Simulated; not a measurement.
**SiF4···H2···NH3: density, localisation and related maps**

```xyz
11

Si   -0.4052    1.7718   -1.5881
H    -2.7029   -1.3077    0.3875
F    -1.0989    0.9552   -2.7015
F    -1.4692    2.5355   -0.7681
F     0.5832    2.7765   -2.2208
H     1.6040   -0.8442    1.0979
F     0.3680    0.8097   -0.6531
H    -2.0216   -1.4057    0.6359
N     1.9542   -1.4943    1.7745
H     1.7759   -2.4165    1.4262
H     1.4126   -1.3801    2.6095
```

Theory: RHF/def2-mTZVP.

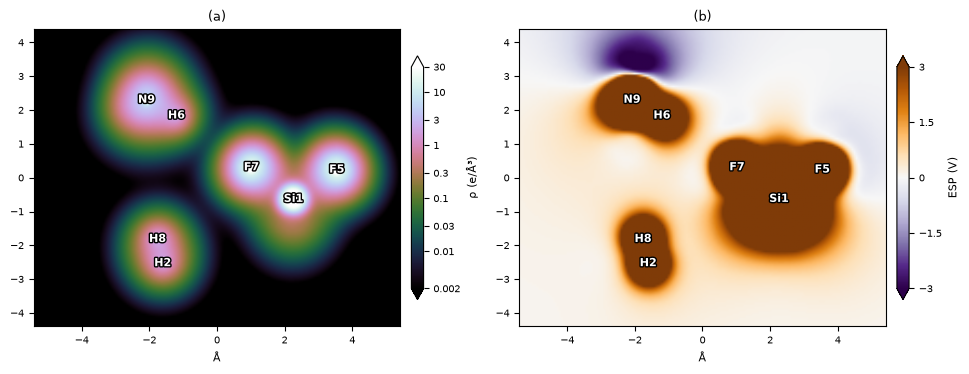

Figure 1. (a) total electron density; (b) electrostatic potential on the plane of atoms F5, Si1 and F7.

What do the fields say about this system?

- Atoms in the plane: Si, H, F and N.
- F7···H6 (2.71 Å): the density falls to about 0.02 e/Å³ on the way (a non-bonded, intermolecular contact).
- Si–F (1.54 Å): ρ is about 1.3 e/Å³ halfway.
- H–H (0.73 Å): ρ at the midpoint is about 1.7 e/Å³.
- N–H (1.00 Å): ρ at the midpoint is about 2.9 e/Å³.
- Outside the dense part of the complex the potential is most negative (−3.4 V) near N9.

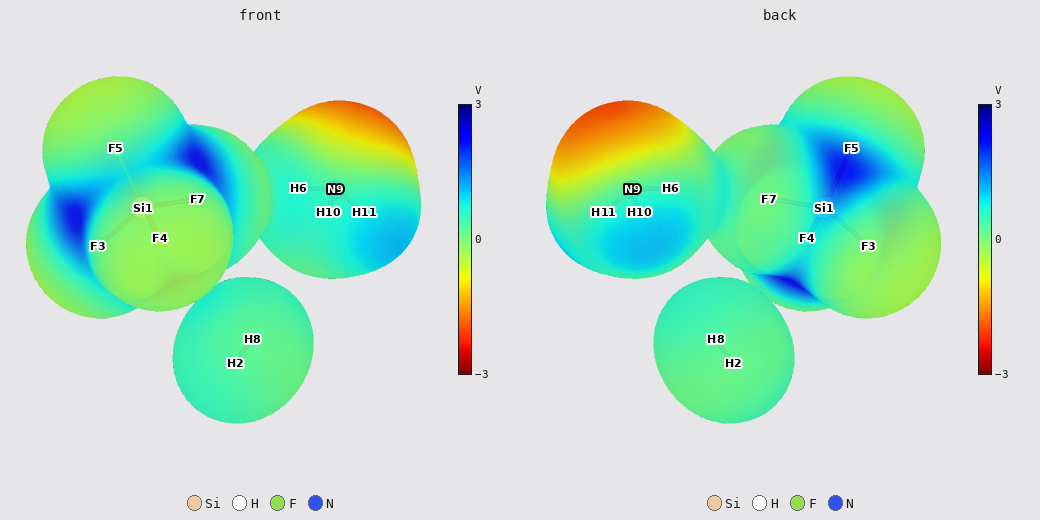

Figure 2. The electrostatic potential painted on the density surface at 0.001 e/bohr³, seen from the front and from behind; the colour scale runs from red (negative) to blue (positive).

Which sites attract a positive test charge, and which a negative one?

A positive charge is drawn to the negative regions and a negative charge to the positive ones. The most negative region (about −1.9 V) lies over N9, the most positive (about +2.3 V) over Si1. N9 is a likely acceptor of a hydrogen bond.

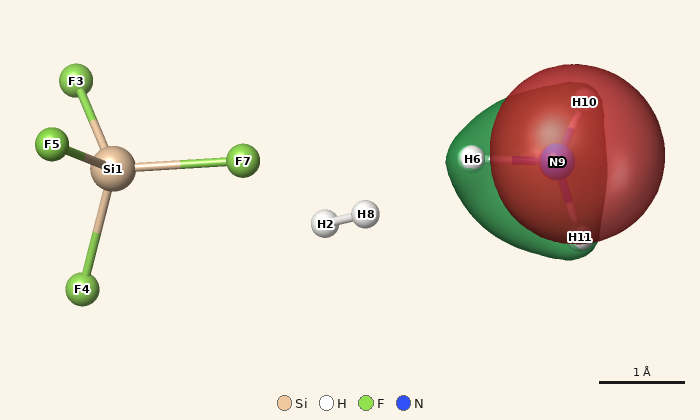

Figure 3. The HOMO at ±0.15 Å⁻³ᐟ² (green and red are the two phases), seen from one side.

Where does this orbital lie, and at what energy?

Its weight (Hirshfeld) is mainly on N9 (about 80 %), H10 (about 5 %), H11 (about 5 %) and H6 (about 5 %); largely a lone pair of N9. Its energy is −11.45 eV.

The run behind this (11 atoms in its input) took 40 s on 4 threads of Arm Neoverse N1, with a peak memory of 0.29 GiB. Command: `dft run input.yaml --threads 4 --pin off --max-ram 5120MiB --backend cpu --events-out ev --progress --plain --runs-dir out`. The host was shared, so the time is rough. The program was a development build.
